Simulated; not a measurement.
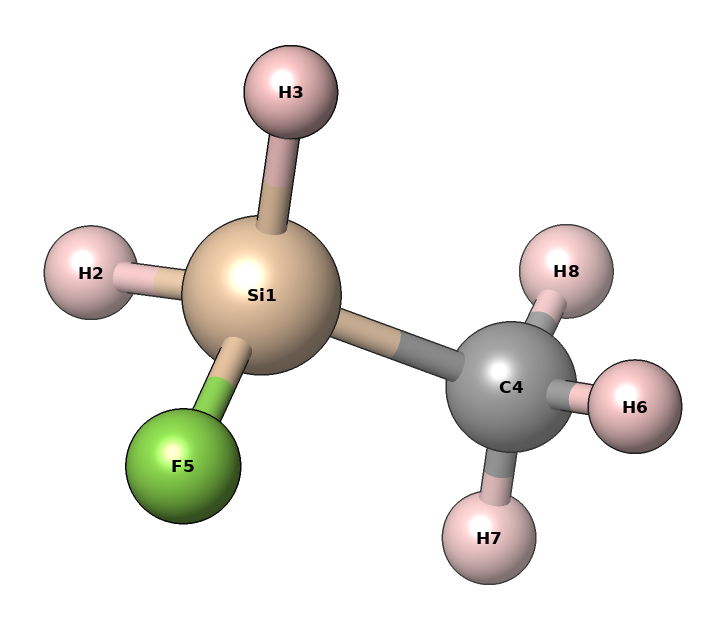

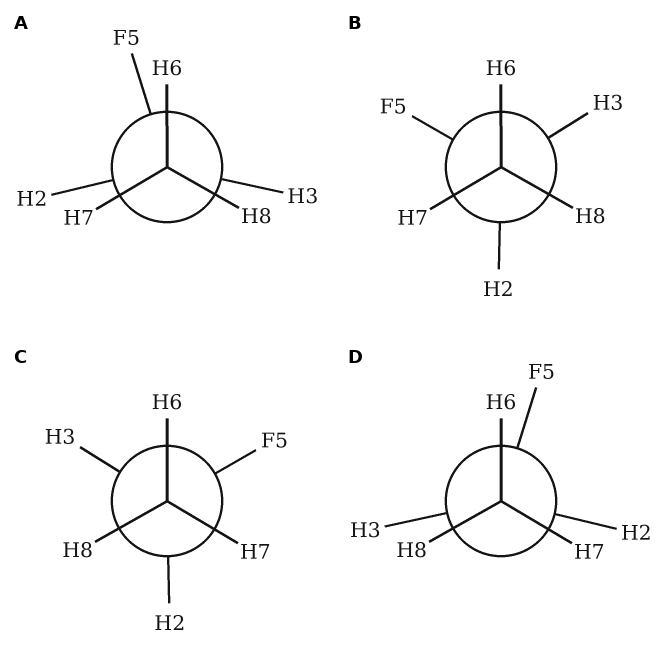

Distant atoms are faded towards the background colour. Bonds that would overlap in a projection are set slightly apart. The computed structure is the end point of a PBE0-D4/def2-TZVP optimisation.

Which Newman projection shows the view along C4–Si1, with C4 in front?

B. The torsion angle H6–C4–Si1–F5 is −60°, synclinal (gauche).

The PBE0-D4/def2-TZVP relaxation behind this (8 atoms in its input) took 6 s on 4 threads of Arm Neoverse V1. The host was shared with other jobs. The program was a development build.
